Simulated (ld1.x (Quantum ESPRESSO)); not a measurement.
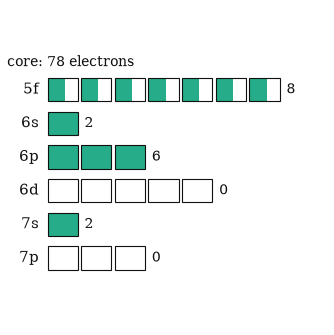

Fig. 1: The valence shells of the reference configuration: a box for each of the 2l + 1 orbitals, shaded by the share of the shell that is filled, with the electron count at the right.

# Pseudopotential generation: Cm (part 1 of 2)

Curium (Cm, Z = 96), core [Xe] 4f14 5d10, reference valence 5f8 6s2 6p6 6d0 7s2 7p0, valence charge 18. Computed at this level: PAW potential, PBE, non-relativistic, made with ld1.x (Quantum ESPRESSO) 7.5.

## Input file
```
 &input
   title='Cm', zed=96., rel=0, dft='PBE', iswitch=3,
   config='[Rn] 5f8 6d0 7s2 7p0',
   nld=4, rlderiv=4.40, eminld=-5.0, emaxld=5.0, deld=0.02
 /
 &inputp
   pseudotype=3, lpaw=.true., tm=.true., lloc=-1, rcloc=2.80,
   nlcc=.false.,
   which_augfun='BG', rmatch_augfun=1.15,
   file_pseudopw='Cm.UPF', file_wfcaegen='ae.wfc', file_wfcncgen='nc.wfc', file_beta='beta', file_chi='chi', file_wfcusgen='us.wfc'
 /
8
6S  1  0   2.00   0.00  2.05  2.30  0.0
7S  2  0   2.00   0.00  2.05  2.30  0.0
6P  2  1   6.00   0.00  2.60  3.15  0.0
7P  3  1   0.00   0.00  2.60  3.15  0.0
6D  3  2   0.00   0.00  3.70  4.05  0.0
6D  3  2   0.00   0.45  3.70  4.05  0.0
5F  4  3   8.00   0.00  1.15  1.30  0.0
5F  4  3   0.00   1.05  1.15  1.30  0.0
 &test
   configts(1)='5f8 6s2 6p6 6d0 7s2 7p0'
 /
```

## Input of the test run
```
 &input
   title='Cm', zed=96., rel=0, dft='PBE', iswitch=2,
   config='[Rn] 5f8 6d0 7s2 7p0'
 /
 &test
   file_pseudo='Cm.UPF', nconf=8,
   configts(1)='5f8 6s2 6p6 6d0 7s2 7p0',
   configts(2)='5f7 6s2 6p6 6d1 7s2 7p0',
   configts(3)='5f7 6s2 6p6 6d1 7s1 7p0',
   configts(4)='5f7 6s2 6p6 6d1 7s0 7p0',
   configts(5)='5f7 6s2 6p6 6d1 7s0 7p2',
   configts(6)='5f7 6s1 6p6 6d1 7s2 7p0',
   configts(7)='5f6 6s2 6p6 6d1 7s2 7p0',
   configts(8)='5f7 6s2 6p6 6d0 7s0 7p0'
 /
```

Hardware: 1 CPU thread, shared host.

Command:
```bash
ld1.x < Cm.in > Cm.out
```

## Output
```
     Program LD1 v.7.5
     --------------------------- All-electron run ----------------------------

     Cm

     atomic number is 96.00
     dft =PBE   lsd =0 sic =0 latt =0  beta=0.20 tr2=1.0E-14
     Exchange-correlation= PBE
                           (   1   4   3   4   0   0   0)
     mesh =1295 r(mesh) = 100.54967 a.u. xmin = -7.00 dx = 0.01250
     1 Ry =  13.60569312 eV

     n l     nl                  e(Ry)          e(Ha)          e(eV)
     1 0     1S 1( 2.00)     -8065.9537     -4032.9769   -109742.8914
     2 0     2S 1( 2.00)     -1410.8746      -705.4373    -19195.9272
     2 1     2P 1( 6.00)     -1367.0390      -683.5195    -18599.5128
     3 0     3S 1( 2.00)      -360.2550      -180.1275     -4901.5193
     3 1     3P 1( 6.00)      -338.6116      -169.3058     -4607.0449
     4 0     4S 1( 2.00)       -92.6363       -46.3182     -1260.3816
     4 1     4P 1( 6.00)       -82.4910       -41.2455     -1122.3475
     3 2     3D 1(10.00)      -298.1761      -149.0881     -4056.8929
     5 0     5S 1( 2.00)       -20.0266       -10.0133      -272.4754
     5 1     5P 1( 6.00)       -15.9929        -7.9965      -217.5949
     4 2     4D 1(10.00)       -63.5341       -31.7671      -864.4260
     6 0     6S 1( 2.00)        -2.6857        -1.3429       -36.5414
     5 2     5D 1(10.00)        -8.8886        -4.4443      -120.9352
     4 3     4F 1(14.00)       -37.1441       -18.5720      -505.3706
     6 1     6P 1( 6.00)        -1.5995        -0.7998       -21.7627
     5 3     5F 1( 8.00)        -0.7543        -0.3772       -10.2633
     6 2     6D 1( 0.00)        -0.1884        -0.0942        -2.5626
     7 0     7S 1( 2.00)        -0.2396        -0.1198        -3.2601
     7 1     7P 1( 0.00)        -0.0990        -0.0495        -1.3472

     final scf error:  6.3E-15 reached in  70 iterations

     Etot =  -56794.541078 Ry,  -28397.270539 Ha, -772729.096965 eV

     Ekin =   56783.511611 Ry,   28391.755805 Ha,  772579.033424 eV
     Encl = -134758.776874 Ry,  -67379.388437 Ha,-1833486.563783 eV
     Eh   =   22114.677379 Ry,   11057.338690 Ha,  300885.513934 eV
     Exc  =    -933.953193 Ry,    -466.976597 Ha,  -12707.080540 eV

     normalization and overlap integrals

     s(1S/1S) =  1.000000  <r> =   0.0157  <r2> =    0.0003  r(max) =   0.0104
     s(2S/2S) =  1.000000  <r> =   0.0658  <r2> =    0.0051  r(max) =   0.0563
     s(2P/2P) =  1.000000  <r> =   0.0555  <r2> =    0.0037  r(max) =   0.0439
     s(3S/3S) =  1.000000  <r> =   0.1633  <r2> =    0.0303  r(max) =   0.1531
     s(3P/3P) =  1.000000  <r> =   0.1547  <r2> =    0.0276  r(max) =   0.1420
     s(4S/4S) =  1.000000  <r> =   0.3457  <r2> =    0.1343  r(max) =   0.3323
     s(4P/4P) =  1.000000  <r> =   0.3444  <r2> =    0.1342  r(max) =   0.3281
     s(3D/3D) =  1.000000  <r> =   0.1338  <r2> =    0.0208  r(max) =   0.1106
     s(5S/5S) =  1.000000  <r> =   0.7057  <r2> =    0.5558  r(max) =   0.6691
     s(5P/5P) =  1.000000  <r> =   0.7331  <r2> =    0.6024  r(max) =   0.6860
     s(4D/4D) =  1.000000  <r> =   0.3389  <r2> =    0.1317  r(max) =   0.3121
     s(6S/6S) =  1.000000  <r> =   1.6071  <r2> =    2.8876  r(max) =   1.4523
     s(5D/5D) =  1.000000  <r> =   0.8076  <r2> =    0.7397  r(max) =   0.7303
     s(4F/4F) =  1.000000  <r> =   0.3225  <r2> =    0.1208  r(max) =   0.2653
     s(6P/6P) =  1.000000  <r> =   1.8229  <r2> =    3.7488  r(max) =   1.6050
     s(5F/5F) =  1.000000  <r> =   1.1607  <r2> =    1.6465  r(max) =   0.8809
     s(6D/6D) =  1.000000  <r> =   3.1912  <r2> =   12.4381  r(max) =   2.2494
     s(7S/7S) =  1.000000  <r> =   4.7560  <r2> =   25.5377  r(max) =   4.0986
     s(7P/7P) =  1.000000  <r> =   6.2183  <r2> =   44.0793  r(max) =   5.1974

     ------------------------ End of All-electron run ------------------------

     --------------------- Generating PAW atomic setup --------------------

      Generating local potential from pseudized AE potential:
      Matching radius rcloc =   2.8000

      Local pseudo, rcloc= 2.817 Estimated cut-off energy=     3.16 Ry

      Computing core charge for PAW:

       r > 0.99 : true rho core
       r < 0.99 : rho core = a sin(br)/r    a=  35.51  b=   2.69

      Integrated core pseudo-charge :  17.22
      Wfc-us  6S rcutus= 2.306  Estimated cut-off energy=    10.13 Ry
      Wfc-us  7S rcutus= 2.306  Estimated cut-off energy=    19.47 Ry
      Wfc-us  6P rcutus= 3.113  Estimated cut-off energy=     8.99 Ry
      Wfc-us  7P rcutus= 3.113  Estimated cut-off energy=    16.71 Ry
      Wfc-us  6D rcutus= 4.099  Estimated cut-off energy=     6.92 Ry
      Wfc-us  6D rcutus= 4.099  Estimated cut-off energy=    12.64 Ry
      Wfc-us  5F rcutus= 1.298  Estimated cut-off energy=    93.45 Ry
      Wfc-us  5F rcutus= 1.298  Estimated cut-off energy=   103.84 Ry

     Required augmentation: BG   radius:    1.150000
     Message from routine us2paw:
     WARNING: using Bloechl style augmentation functions is not a good idea, as analytical overlap are not implemented in pwscf: use BESSEL or GAUSS instead.
     Message from routine us2paw:
     WARNING: using Bloechl style augmentation functions is not a good idea, as analytical overlap are not implemented in pwscf: use BESSEL or GAUSS instead.
     Message from routine us2paw:
     WARNING: using Bloechl style augmentation functions is not a good idea, as analytical overlap are not implemented in pwscf: use BESSEL or GAUSS instead.
     Message from routine us2paw:
     WARNING: using Bloechl style augmentation functions is not a good idea, as analytical overlap are not implemented in pwscf: use BESSEL or GAUSS instead.
     Message from routine us2paw:
     WARNING: using Bloechl style augmentation functions is not a good idea, as analytical overlap are not implemented in pwscf: use BESSEL or GAUSS instead.
     Message from routine us2paw:
     WARNING: using Bloechl style augmentation functions is not a good idea, as analytical overlap are not implemented in pwscf: use BESSEL or GAUSS instead.
     Message from routine us2paw:
     WARNING: using Bloechl style augmentation functions is not a good idea, as analytical overlap are not implemented in pwscf: use BESSEL or GAUSS instead.
     Message from routine us2paw:
     WARNING: using Bloechl style augmentation functions is not a good idea, as analytical overlap are not implemented in pwscf: use BESSEL or GAUSS instead.
     Message from routine us2paw:
     WARNING: using Bloechl style augmentation functions is not a good idea, as analytical overlap are not implemented in pwscf: use BESSEL or GAUSS instead.
     Message from routine us2paw:
     WARNING: using Bloechl style augmentation functions is not a good idea, as analytical overlap are not implemented in pwscf: use BESSEL or GAUSS instead.
     Message from routine us2paw:
     WARNING: using Bloechl style augmentation functions is not a good idea, as analytical overlap are not implemented in pwscf: use BESSEL or GAUSS instead.
     Message from routine us2paw:
     WARNING: using Bloechl style augmentation functions is not a good idea, as analytical overlap are not implemented in pwscf: use BESSEL or GAUSS instead.
     Message from routine us2paw:
     WARNING: using Bloechl style augmentation functions is not a good idea, as analytical overlap are not implemented in pwscf: use BESSEL or GAUSS instead.
     Message from routine us2paw:
     WARNING: using Bloechl style augmentation functions is not a good idea, as analytical overlap are not implemented in pwscf: use BESSEL or GAUSS instead.
     Message from routine us2paw:
     WARNING: using Bloechl style augmentation functions is not a good idea, as analytical overlap are not implemented in pwscf: use BESSEL or GAUSS instead.
     Message from routine us2paw:
     WARNING: using Bloechl style augmentation functions is not a good idea, as analytical overlap are not implemented in pwscf: use BESSEL or GAUSS instead.
     Message from routine us2paw:
     WARNING: using Bloechl style augmentation functions is not a good idea, as analytical overlap are not implemented in pwscf: use BESSEL or GAUSS instead.
     Message from routine us2paw:
     WARNING: using Bloechl style augmentation functions is not a good idea, as analytical overlap are not implemented in pwscf: use BESSEL or GAUSS instead.
     Message from routine us2paw:
     WARNING: using Bloechl style augmentation functions is not a good idea, as analytical overlap are not implemented in pwscf: use BESSEL or GAUSS instead.
     Message from routine us2paw:
     WARNING: using Bloechl style augmentation functions is not a good idea, as analytical overlap are not implemented in pwscf: use BESSEL or GAUSS instead.
     Message from routine us2paw:
     WARNING: using Bloechl style augmentation functions is not a good idea, as analytical overlap are not implemented in pwscf: use BESSEL or GAUSS instead.
     Message from routine us2paw:
     WARNING: using Bloechl style augmentation functions is not a good idea, as analytical overlap are not implemented in pwscf: use BESSEL or GAUSS instead.
     Message from routine us2paw:
     WARNING: using Bloechl style augmentation functions is not a good idea, as analytical overlap are not implemented in pwscf: use BESSEL or GAUSS instead.
     Message from routine us2paw:
     WARNING: using Bloechl style augmentation functions is not a good idea, as analytical overlap are not implemented in pwscf: use BESSEL or GAUSS instead.
     Message from routine us2paw:
     WARNING: using Bloechl style augmentation functions is not a good idea, as analytical overlap are not implemented in pwscf: use BESSEL or GAUSS instead.
     Message from routine us2paw:
     WARNING: using Bloechl style augmentation functions is not a good idea, as analytical overlap are not implemented in pwscf: use BESSEL or GAUSS instead.
     Message from routine us2paw:
     WARNING: using Bloechl style augmentation functions is not a good idea, as analytical overlap are not implemented in pwscf: use BESSEL or GAUSS instead.
     Message from routine us2paw:
     WARNING: using Bloechl style augmentation functions is not a good idea, as analytical overlap are not implemented in pwscf: use BESSEL or GAUSS instead.
     Message from routine us2paw:
     WARNING: using Bloechl style augmentation functions is not a good idea, as analytical overlap are not implemented in pwscf: use BESSEL or GAUSS instead.
     Message from routine us2paw:
     WARNING: using Bloechl style augmentation functions is not a good idea, as analytical overlap are not implemented in pwscf: use BESSEL or GAUSS instead.
     Gaussians generated with zeta:    25.546432

     Estimated PAW energy =-1092.344341 Ryd

     The PAW screened D coefficients
     3.47620     1.14510     0.00000     0.00000     0.00000     0.00000
     0.00000     0.00000
     1.14510     0.35897     0.00000     0.00000     0.00000     0.00000
     0.00000     0.00000
     0.00000     0.00000    -0.55933     0.33856     0.00000     0.00000
     0.00000     0.00000
     0.00000     0.00000     0.33856     0.10169     0.00000     0.00000
     0.00000     0.00000
     0.00000     0.00000     0.00000     0.00000    -0.12445     0.07593
     0.00000     0.00000
     0.00000     0.00000     0.00000     0.00000     0.07593    -0.25071
     0.00000     0.00000
     0.00000     0.00000     0.00000     0.00000     0.00000     0.00000
    -8.26504    -4.78928
     0.00000     0.00000     0.00000     0.00000     0.00000     0.00000
    -4.78928    -2.98076

     The PAW descreened D coefficients (US)
    -5.89909    -1.87622     0.00000     0.00000     0.00000     0.00000
     0.00000     0.00000
    -1.87622    -0.65399     0.00000     0.00000     0.00000     0.00000
     0.00000     0.00000
     0.00000     0.00000     3.45984    -2.39544     0.00000     0.00000
     0.00000     0.00000
     0.00000     0.00000    -2.39544    -2.59043     0.00000     0.00000
     0.00000     0.00000
     0.00000     0.00000     0.00000     0.00000     4.91248    -1.23633
     0.00000     0.00000
     0.00000     0.00000     0.00000     0.00000    -1.23633    -7.81293
     0.00000     0.00000
     0.00000     0.00000     0.00000     0.00000     0.00000     0.00000
    -5.28514    -2.79247
     0.00000     0.00000     0.00000     0.00000     0.00000     0.00000
    -2.79247    -1.60299

     ------------------- End of pseudopotential generation -------------------
```

(Continued in part 2.) Outcome of the run: generated, but the overlap operator is not positive, so unusable.

Run time: the run behind this took 1.6 s on one thread (processor not recorded).
